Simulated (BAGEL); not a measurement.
# PBE0/cc-pVDZ (density fitting with cc-pvqz-jkfit) run of CH3Cl3Si (methyltrichlorosilane)

Aim: the energy change on altering one bond length of CH3Cl3Si (methyltrichlorosilane) at PBE0/cc-pVDZ (density fitting with cc-pvqz-jkfit), from 2 runs. 

The calculation is run with BAGEL 1.2.2.

### Step 1. The molecule

CH3Cl3Si has 8 atoms, charge 0, and is taken as a singlet. As SMILES, `C[Si](Cl)(Cl)Cl`. The shape is that of a PBE0-D4/def2-TZVP optimisation.

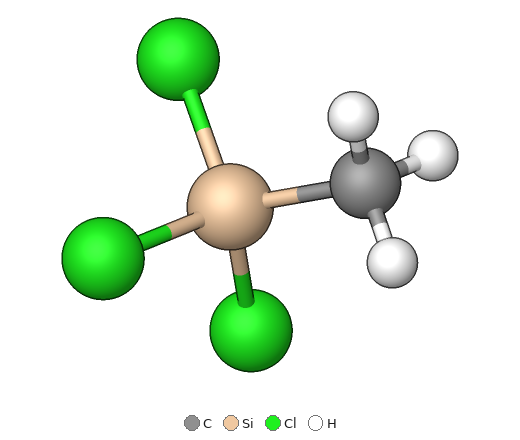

Viewed from a chosen angle; carbon grey, silicon light orange, chlorine green, hydrogen white.

### Step 2. A single-point energy at PBE0/cc-pVDZ (density fitting with cc-pvqz-jkfit)

Input file calc.json:

```json
{ "bagel" : [

{
  "title" : "molecule",
  "basis" : "cc-pvdz.json",
  "df_basis" : "cc-pvqz-jkfit",
  "angstrom" : true,
  "geometry" : [
    { "atom" : "C", "xyz" : [      -0.728900,      -0.279600,       0.686100 ] },
    { "atom" : "Si", "xyz" : [       0.568900,       0.197900,      -0.528700 ] },
    { "atom" : "Cl", "xyz" : [       2.360400,      -0.640000,      -0.033600 ] },
    { "atom" : "Cl", "xyz" : [       0.065900,      -0.429500,      -2.402200 ] },
    { "atom" : "Cl", "xyz" : [       0.801200,       2.223000,      -0.573800 ] },
    { "atom" : "H", "xyz" : [      -0.844500,      -1.365200,       0.700800 ] },
    { "atom" : "H", "xyz" : [      -0.448300,       0.061100,       1.684800 ] },
    { "atom" : "H", "xyz" : [      -1.682600,       0.175200,       0.410800 ] }
  ]
},

{
  "title" : "ks",
  "xc_func" : "pbe0",
  "charge" : 0
},

{
  "title" : "print",
  "file" : "orbitals.molden",
  "orbitals" : true
}

]}
```

The basis set cc-pVDZ is read from a file made from the Basis Set Exchange's data (not shown).

Command:

```
$ BAGEL_NUM_THREADS=1 BAGEL calc.json > calc.out
```

Log:

```text
* using 1 threads per process

  ===============================================================
  ===============================================================

  *** Geometry ***

  { "atom" : "C", "xyz" : [     -1.377421,     -0.528367,      1.296541 ] },
  { "atom" : "Si", "xyz" : [      1.075065,      0.373977,     -0.999098 ] },
  { "atom" : "Cl", "xyz" : [      4.460510,     -1.209425,     -0.063495 ] },
  { "atom" : "Cl", "xyz" : [      0.124533,     -0.811637,     -4.539500 ] },
  { "atom" : "Cl", "xyz" : [      1.514049,      4.200861,     -1.084325 ] },
  { "atom" : "H", "xyz" : [     -1.595874,     -2.579854,      1.324320 ] },
  { "atom" : "H", "xyz" : [     -0.847164,      0.115462,      3.183811 ] },
  { "atom" : "H", "xyz" : [     -3.179653,      0.331080,      0.776299 ] },

  Number of auxiliary basis functions:      851

  Since a DF basis is specified, we compute 2- and 3-index integrals:
    o Being stored without compression. Storage requirement is 0.069 GB

  Number of basis functions:      101
  Number of electrons      :       74

    * METHOD: MOLECULE                             0.70

  *** Kohn-Sham DFT ***

    * Removing 16849 points whose weight is below 1.00e-10
    * Grid points: 102399

  === Nuclear Repulsion ===
   440.2973336455

       - DIIS with orbital gradients will be used.

  === KS iteration (pbe0 / cc-pvdz.json) ===
      0      -1676.86966092          0.07772931           0.94
      1      -1585.77343746          0.16462795           0.74
      2      -1642.33181580          0.08054168           0.72
      3      -1634.62101494          0.16844215           0.84
      4      -1672.23522886          0.18552251           0.87
      5      -1662.05033830          0.22135886           0.89
      6      -1672.62994413          0.18776266           0.88
      7      -1634.91487347          0.17344455           0.88
      8      -1680.05177901          0.09136978           0.69
      9      -1689.09094505          0.12342413           0.93
     10      -1693.88002154          0.10257629           0.67
     11      -1700.36441807          0.07418947           0.71
     12      -1707.57203765          0.04590106           0.75
     13      -1709.06975187          0.02195299           0.74
     14      -1709.51014132          0.00779502           0.77
     15      -1709.55871952          0.00240834           0.72
     16      -1709.56327207          0.00077825           0.70
     17      -1709.56386743          0.00013617           0.80
     18      -1709.56389041          0.00002163           0.80
     19      -1709.56389103          0.00000953           0.88
     20      -1709.56389115          0.00000186           0.95
     21      -1709.56389115          0.00000052           0.87
     22      -1709.56389115          0.00000014           0.67
     23      -1709.56389115          0.00000005           0.67
     24      -1709.56389115          0.00000002           0.68
     25      -1709.56389115          0.00000001           0.70
    * SCF iteration converged.

    * Permanent dipole moment:
           (    0.610093,     0.224736,    -0.570974) a.u.

    * METHOD: KS                                  21.17

    * METHOD: PRINT                                0.01

  ===============================================================
```

Wall time 23 s (1 thread of Intel Xeon 6975P-C (Granite Rapids), shared host); peak memory 0.57 GiB.

### Step 3. The distorted shape

Input file input.json:

```json
{ "bagel" : [

{
  "title" : "molecule",
  "basis" : "cc-pvdz.json",
  "df_basis" : "cc-pvqz-jkfit",
  "angstrom" : true,
  "geometry" : [
    { "atom" : "C", "xyz" : [   -0.326503,    0.222316,    2.184889 ] },
    { "atom" : "Si", "xyz" : [    0.971297,    0.699816,    0.970089 ] },
    { "atom" : "Cl", "xyz" : [    2.762797,   -0.138084,    1.465189 ] },
    { "atom" : "Cl", "xyz" : [    0.065900,   -0.429500,   -2.402200 ] },
    { "atom" : "Cl", "xyz" : [    1.203597,    2.724916,    0.924989 ] },
    { "atom" : "H", "xyz" : [   -0.442103,   -0.863284,    2.199589 ] },
    { "atom" : "H", "xyz" : [   -0.045903,    0.563016,    3.183589 ] },
    { "atom" : "H", "xyz" : [   -1.280203,    0.677116,    1.909589 ] }
  ]
},
{ "title" : "ks", "xc_func" : "pbe0" },
{ "title" : "print", "file" : "orbitals.molden", "orbitals" : true }

]}
```

The basis set cc-pVDZ is read from a file made from the Basis Set Exchange's data (not shown).

Command:

```
$ BAGEL_NUM_THREADS=1 BAGEL input.json > input.out
```

Log:

```text
* using 1 threads per process

  ===============================================================
  ===============================================================

  *** Geometry ***

  { "atom" : "C", "xyz" : [     -0.617001,      0.420116,      4.128842 ] },
  { "atom" : "Si", "xyz" : [      1.835485,      1.322461,      1.833203 ] },
  { "atom" : "Cl", "xyz" : [      5.220930,     -0.260941,      2.768806 ] },
  { "atom" : "Cl", "xyz" : [      0.124533,     -0.811637,     -4.539500 ] },
  { "atom" : "Cl", "xyz" : [      2.274469,      5.149345,      1.747976 ] },
  { "atom" : "H", "xyz" : [     -0.835454,     -1.631370,      4.156621 ] },
  { "atom" : "H", "xyz" : [     -0.086744,      1.063946,      6.016111 ] },
  { "atom" : "H", "xyz" : [     -2.419233,      1.279564,      3.608600 ] },

  Number of auxiliary basis functions:      851

  Since a DF basis is specified, we compute 2- and 3-index integrals:
    o Being stored without compression. Storage requirement is 0.069 GB

  Number of basis functions:      101
  Number of electrons      :       74

    * METHOD: MOLECULE                             0.82

  *** Kohn-Sham DFT ***

    * Removing 15348 points whose weight is below 1.00e-10
    * Grid points: 103900

  === Nuclear Repulsion ===
   377.6722794062

       - DIIS with orbital gradients will be used.

  === KS iteration (pbe0 / cc-pvdz.json) ===
      0      -1672.63137980          0.08386727           0.92
      1      -1635.83112965          0.13771753           0.81
      2      -1641.78046641          0.08324054           0.71
      3      -1615.64018986          0.06665174           0.74
      4      -1688.46050312          0.06717668           0.96
      5      -1692.59910559          0.04736941           0.76
      6      -1700.43016629          0.04977325           0.86
      7      -1699.98783367          0.03972217           0.77
      8      -1701.04386104          0.03077213           0.69
      9      -1606.70667254          0.09731993           0.72
     10      -1621.70315841          0.08929032           0.70
     11      -1698.31914501          0.07373979           0.89
     12      -1707.81222717          0.02789725           0.75
     13      -1708.54751405          0.02042188           0.79
     14      -1700.32919620          0.03617318           0.70
     15      -1709.15390572          0.01267217           0.68
     16      -1709.26263165          0.00621769           0.72
     17      -1709.40719184          0.00218295           0.70
     18      -1709.41296210          0.00138403           0.76
     19      -1709.41346835          0.00150256           0.70
     20      -1709.41820244          0.00024709           0.73
     21      -1709.41833892          0.00005828           0.76
     22      -1709.41834385          0.00001494           0.72
     23      -1709.41834415          0.00000556           0.71
     24      -1709.41834418          0.00000114           0.76
     25      -1709.41834418          0.00000083           0.68
     26      -1709.41834418          0.00000037           0.73
     27      -1709.41834418          0.00000009           0.77
     28      -1709.41834418          0.00000007           0.78
     29      -1709.41834418          0.00000004           0.81
     30      -1709.41834418          0.00000001           0.73
     31      -1709.41834418          0.00000001           0.78
    * SCF iteration converged.

    * Permanent dipole moment:
           (   -0.042917,    -0.590712,    -3.008058) a.u.

    * METHOD: KS                                  25.00

    * METHOD: PRINT                                0.02

  ===============================================================
```

Run time: 27 s. Hardware: 1 thread of Intel Xeon 6975P-C (Granite Rapids), shared host; peak memory 0.58 GiB.

### Step 4. Summary of results

At PBE0/cc-pVDZ (density fitting with cc-pvqz-jkfit):

```
                                                           quantity           value
                                          first shape: total energy  -1709.56389 Eh
                                         first shape: dipole moment          2.20 D
                                           first shape: HOMO energy        -9.09 eV
                                           first shape: LUMO energy         0.42 eV
                                         first shape: HOMO–LUMO gap         9.51 eV
                                      distorted shape: total energy  -1709.41834 Eh
                                     distorted shape: dipole moment          7.79 D
                                       distorted shape: HOMO energy        -6.97 eV
                                       distorted shape: LUMO energy        -4.77 eV
                                     distorted shape: HOMO–LUMO gap         2.20 eV
energy change with the Si2–Cl4 bond stretched from 2.039 to 3.670 Å        3.961 eV
```

What this shows: One bond (distorted shape) is far stretched, which a spin-restricted single reference describes badly; a broken-symmetry solution may lie lower. With the Si2–Cl4 bond stretched from 2.039 to 3.670 Å the energy rises by 3.96 eV (91 kcal/mol). The first shape isn't relaxed at this level, so the change isn't measured from a minimum. A restricted reference can't describe the breaking bond well at this length.
